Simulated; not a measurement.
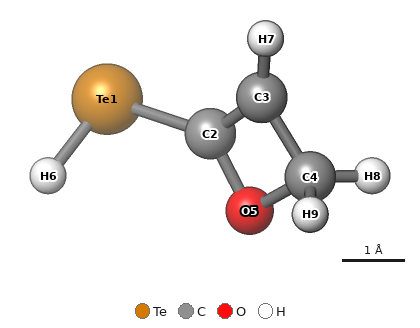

Fig. 1: The starting structure (ball-and-stick view, seen at a tilt; atoms are numbered from 1 in the order of the input). Bond lengths as drawn: C–C 1.35 to 1.51 Å, C–H 1.08 to 1.10 Å, C–O 1.40 to 1.49 Å, C–Te 2.11 Å and H–Te 1.69 Å.

# Nudged elastic band, with input and output: C3H4OTe

C3H4OTe, SMILES [TeH]C1=CCO1, computed with RKS PBE/def2-mTZVP.

One setting was made poor on purpose. It belongs to a series of runs on one base structure; here: band between the two ends. Figures and captions count atoms from 1; the log counts them from 0 in places.

**What the program printed**
```
Engine: dft, x86_64-unknown-linux-gnu
Functional definition: PBE
  parameter kappa = 0.804
  parameter beta = 0.06672455060314922
  exchange = pbe_x(kappa = kappa, mu = beta*pi^2/3)
  correlation = pbe_c(beta = beta)
1240 factors; their error is unknown
mean field evaluation 1: about -12495.3298 eV, gradient 7.4e1 eV
mean field evaluation 2: about -12370.8309 eV, gradient 2.0e2 eV
mean field evaluation 4: about -12506.5857 eV, gradient 3.9e1 eV
mean field evaluation 8: about -12509.4338 eV, gradient 4.5e-1 eV
mean field evaluation 16: about -12509.2691 eV, gradient 2.7e-3 eV
mean field -12509.26912211 eV, -459.7071611503 hartree, gradient 2.8e-5 eV, S^2 0.000000; 0 other end points of the search recorded, 0 dependent functions left out
the calculation of the forces begins
reference -12509.26916494 eV, -459.7071627244 hartree; 27, 27 occupied and 102, 102 virtual orbitals, 1240 factors
1240 factors; their error is unknown
mean field evaluation 32: about -12509.4343 eV, gradient 1.7e-1 eV
mean field -12509.26912795 eV, -459.7071613650 hartree, gradient 2.9e-5 eV, S^2 0.000000; 0 other end points of the search recorded, 0 dependent functions left out
[... from here on the field's lines of each further geometry are left out, up to the last ...]
NEB iter   1: max|band force component| = 9.497e1 eV/Å  barrier→ = 27.1058 eV  barrier← = 27.1058 eV  Δτ_max = 0.1856 Å  (129 SCF iters)
NEB iter   2: max|band force component| = 4.199e1 eV/Å  barrier→ = 10.5530 eV  barrier← = 10.5530 eV  Δτ_max = 0.1994 Å  (76 SCF iters)
NEB iter   3: max|band force component| = 2.511e1 eV/Å  barrier→ = 5.4407 eV  barrier← = 5.4407 eV  Δτ_max = 0.1948 Å  (75 SCF iters)
NEB iter   4: max|band force component| = 1.041e1 eV/Å  barrier→ = 1.9348 eV  barrier← = 1.9348 eV  Δτ_max = 0.1840 Å  (71 SCF iters)
NEB iter   5: max|band force component| = 5.006e0 eV/Å  barrier→ = 0.6945 eV  barrier← = 0.6945 eV  Δτ_max = 0.1972 Å  (70 SCF iters)
NEB iter   6: max|band force component| = 1.495e0 eV/Å  barrier→ = 0.2527 eV  barrier← = 0.2527 eV  Δτ_max = 0.1440 Å  (71 SCF iters)
NEB iter   7: max|band force component| = 4.124e-1 eV/Å  barrier→ = 0.0496 eV  barrier← = 0.0496 eV  Δτ_max = 0.0295 Å  (71 SCF iters)
NEB iter   8: max|band force component| = 1.963e-1 eV/Å  barrier→ = 0.0367 eV  barrier← = 0.0367 eV  Δτ_max = 0.0155 Å  (65 SCF iters)
NEB iter   9: max|band force component| = 7.528e-2 eV/Å  barrier→ = 0.0341 eV  barrier← = 0.0341 eV  Δτ_max = 0.0102 Å  (66 SCF iters)
the calculation of the forces begins
reference -12509.23598670 eV, -459.7059434464 hartree; 27, 27 occupied and 102, 102 virtual orbitals, 1240 factors
1240 factors; their error is unknown
mean field evaluation 256: about -12322.4727 eV, gradient 2.3e2 eV
mean field -12509.23577903 eV, -459.7059358150 hartree, gradient 1.8e-5 eV, S^2 0.000000; 1 other end points of the search recorded, 0 dependent functions left out
the calculation of the forces begins
reference -12509.23582190 eV, -459.7059373901 hartree; 27, 27 occupied and 102, 102 virtual orbitals, 1240 factors
NEB iter  10: max|band force component| = 1.774e-2 eV/Å  barrier→ = 0.0333 eV  barrier← = 0.0333 eV  Δτ_max = 0.0000 Å  (178 SCF iters)
```

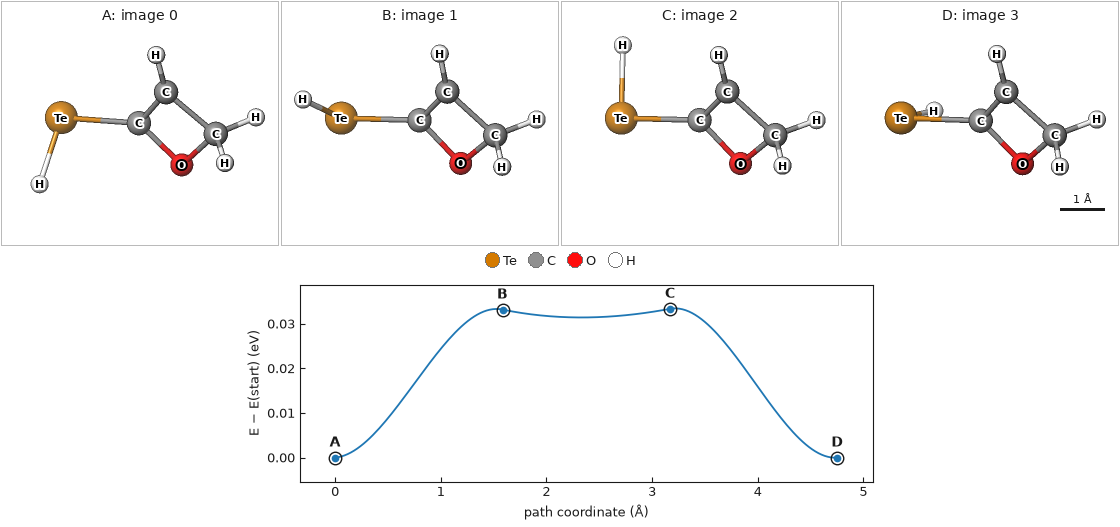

Fig. 2: Images of the last band (counted from 0; ball-and-stick, seen at a tilt) above the energy along the path; the line is a cubic interpolation that uses the forces. The highest image is number 2, 0.033 eV above the start and 0.033 eV above the end; start and end have the same energy. The path is 4.75 Å long. The band converged in 10 iterations.

```
Total energy: -12509.23582190 eV, -459.7059373901 hartree
Atom 0 at    -1.333118     2.210075    -0.918468 Å, force    -0.008360     0.015218    -0.009499 eV/Å
Atom 1 at    -0.383588     0.502561    -0.098046 Å, force     0.004745     0.003071    -0.009373 eV/Å
Atom 2 at     0.837526    -0.057681     0.030082 Å, force     0.005169     0.002446     0.016073 eV/Å
Atom 3 at     0.149016    -1.171270     0.775198 Å, force    -0.013574    -0.007345     0.012411 eV/Å
Atom 4 at    -1.145440    -0.458413     0.578802 Å, force    -0.000265    -0.004624    -0.005912 eV/Å
Atom 5 at    -0.354468     2.163037    -2.289261 Å, force     0.002417    -0.005311     0.011805 eV/Å
Atom 6 at     1.858445     0.189726    -0.234394 Å, force     0.000416     0.001832    -0.019176 eV/Å
Atom 7 at     0.091143    -2.156660     0.290464 Å, force     0.005671     0.000748     0.000636 eV/Å
Atom 8 at     0.369084    -1.267675     1.848424 Å, force     0.003781    -0.006034     0.003036 eV/Å
Dipole moment:     0.289845    -0.065353    -0.019363 e Å
this run last wrote the band of iteration 10 to [file]
```

**The last band as extended XYZ (Å, eV, eV/Å)**
```
9
Properties=species:S:1:pos:R:3:forces:R:3 image=0 energy=-12509.26912
Te   -0.7087    1.7627   -1.9568   -0.0010  -0.0016  -0.0004
C    -0.1435    0.3461   -0.4958    0.0037  -0.0027   0.0040
C     0.9881   -0.2762   -0.1017    0.0015   0.0031  -0.0039
C     0.1193   -1.0792    0.8302   -0.0029   0.0018   0.0011
O    -1.0624   -0.3277    0.3212   -0.0016   0.0063  -0.0058
H    -1.3836    2.7959   -0.8047   -0.0015   0.0018   0.0014
H     2.0464   -0.2103   -0.3262   -0.0013  -0.0008   0.0008
H    -0.0118   -2.1477    0.6074    0.0016  -0.0079   0.0012
H     0.2447   -0.9099    1.9093    0.0014   0.0002   0.0016
9
Properties=species:S:1:pos:R:3:forces:R:3 image=1 energy=-12509.23594
Te   -1.3948    1.7004   -1.6390   -0.0033  -0.0032   0.0003
C    -0.4116    0.2835   -0.4064   -0.0010   0.0008   0.0177
C     0.8284   -0.1186   -0.0567    0.0014   0.0050  -0.0104
C     0.1524   -1.1333    0.8283   -0.0035  -0.0152  -0.0078
O    -1.1646   -0.6107    0.3660   -0.0015   0.0020  -0.0074
H    -0.2581    2.8846   -1.2621    0.0045   0.0023  -0.0031
H     1.8489    0.1396   -0.3133    0.0008   0.0025   0.0039
H     0.2592   -2.1919    0.5489    0.0003   0.0013   0.0057
H     0.2289   -1.0000    1.9171    0.0022   0.0044   0.0010
9
Properties=species:S:1:pos:R:3:forces:R:3 image=2 energy=-12509.23578
Te   -1.3331    2.2101   -0.9185   -0.0084   0.0152  -0.0095
C    -0.3836    0.5026   -0.0980    0.0047   0.0031  -0.0094
C     0.8375   -0.0577    0.0301    0.0052   0.0024   0.0161
C     0.1490   -1.1713    0.7752   -0.0136  -0.0073   0.0124
O    -1.1454   -0.4584    0.5788   -0.0003  -0.0046  -0.0059
H    -0.3545    2.1630   -2.2893    0.0024  -0.0053   0.0118
H     1.8584    0.1897   -0.2344    0.0004   0.0018  -0.0192
H     0.0911   -2.1567    0.2905    0.0057   0.0007   0.0006
H     0.3691   -1.2677    1.8484    0.0038  -0.0060   0.0030
9
Properties=species:S:1:pos:R:3:forces:R:3 image=3 energy=-12509.26913
Te   -0.3954    2.4788   -1.0658   -0.0021  -0.0013  -0.0006
C    -0.0360    0.5882   -0.1954    0.0025   0.0023   0.0016
C     0.9805   -0.2978   -0.1278   -0.0005  -0.0012   0.0005
C     0.1150   -1.0874    0.8188   -0.0023   0.0000  -0.0007
O    -0.9394   -0.0446    0.6700    0.0000  -0.0029  -0.0016
H    -1.7660    1.9262   -1.8826    0.0015   0.0017   0.0003
H     1.9612   -0.4127   -0.5747   -0.0006   0.0003  -0.0006
H    -0.2576   -2.0606    0.4681    0.0004   0.0001   0.0017
H     0.4263   -1.1365    1.8722    0.0010   0.0011  -0.0006
```

This output came from the following input.

**The input**
```yaml
crystal:
  periodic: [false, false, false]
  atoms:
    - { symbol: Te, position_ang: [-0.708738, 1.762691, -1.956825] }
    - { symbol: C, position_ang: [-0.143468, 0.346123, -0.495785] }
    - { symbol: C, position_ang: [0.988103, -0.276239, -0.101747] }
    - { symbol: C, position_ang: [0.119333, -1.079204, 0.830227] }
    - { symbol: O, position_ang: [-1.062397, -0.327662, 0.32117] }
    - { symbol: H, position_ang: [-1.383581, 2.795922, -0.804715] }
    - { symbol: H, position_ang: [2.046404, -0.210313, -0.326186] }
    - { symbol: H, position_ang: [-0.011782, -2.147682, 0.607364] }
    - { symbol: H, position_ang: [0.244726, -0.909936, 1.909299] }
basis:
  gaussian: { orbitals: def2-mTZVP }
hamiltonian:
  xc: pbe
neb:
  order_check: false
  images: 2
  f_tol: 0.05
  max_iterations: 60
  climbing: false
  final_atoms:
    - { symbol: Te, position_ang: [-0.3953574, 2.4787843, -1.06579622] }
    - { symbol: C, position_ang: [-0.03605036, 0.58819466, -0.19537493] }
    - { symbol: C, position_ang: [0.98052597, -0.29777128, -0.12780721] }
    - { symbol: C, position_ang: [0.11497171, -1.08736794, 0.81878998] }
    - { symbol: O, position_ang: [-0.93934987, -0.04457433, 0.66995524] }
    - { symbol: H, position_ang: [-1.76601855, 1.92618206, -1.8825818] }
    - { symbol: H, position_ang: [1.96120376, -0.41269157, -0.57467502] }
    - { symbol: H, position_ang: [-0.25763214, -2.06058742, 0.46810077] }
    - { symbol: H, position_ang: [0.42630688, -1.13646849, 1.8721912] }
  initial_path:
    images:
      - { positions_ang: [[-0.708738, 1.762691, -1.956825], [-0.143468, 0.346123, -0.495785], [0.988103, -0.276239, -0.101747], [0.119333, -1.079204, 0.830227], [-1.062397, -0.327662, 0.32117], [-1.383581, 2.795922, -0.804715], [2.046404, -0.210313, -0.326186], [-0.011782, -2.147682, 0.607364], [0.244726, -0.909936, 1.909299]] }
      - { positions_ang: [[-1.19486953, 1.84085488, -1.54481366], [-0.47707504, 0.32905351, -0.32815484], [0.74052613, -0.1208574, -0.01575833], [0.15603497, -1.10345839, 0.7795542], [-1.14722941, -0.63309828, 0.41852159], [-0.34356338, 2.6107379, -1.39334429], [1.79167314, 0.15775848, -0.23311589], [0.2626954, -2.11204786, 0.40068907], [0.30040772, -1.01524284, 1.89922414]] }
      - { positions_ang: [[-1.09040933, 2.07955264, -1.24780407], [-0.44126916, 0.40974406, -0.22801815], [0.73800045, -0.12803483, -0.02444506], [0.15458121, -1.10617971, 0.77574186], [-1.1062137, -0.53873572, 0.53478333], [-0.47104257, 2.32082459, -1.75263322], [1.76327306, 0.09029896, -0.31594556], [0.18074535, -2.08301633, 0.354268], [0.36093468, -1.09075366, 1.88685487]] }
      - { positions_ang: [[-0.3953574, 2.4787843, -1.06579622], [-0.03605036, 0.58819466, -0.19537493], [0.98052597, -0.29777128, -0.12780721], [0.11497171, -1.08736794, 0.81878998], [-0.93934987, -0.04457433, 0.66995524], [-1.76601855, 1.92618206, -1.8825818], [1.96120376, -0.41269157, -0.57467502], [-0.25763214, -2.06058742, 0.46810077], [0.42630688, -1.13646849, 1.8721912]] }
```

Command:
```bash
dft run input.yaml --threads 2 --pin off --max-ram 3072MiB --backend cpu --events-out ev --progress --plain --runs-dir out
```

**Results in brief**

```tsv
quantity	value
outcome	converged
highest image above the start	0.033 eV
highest image above the end	0.033 eV
hardware	2 threads of Intel Xeon @ 2.50GHz (Skylake/Cascade Lake), 189 GiB of memory available, shared host
wall time	1.8 min (CPU time 3.4 min)
peak memory	0.18 GiB
```

A deliberately poor setting: few images. Whether the highest image is a saddle point, and of what order, was not checked.
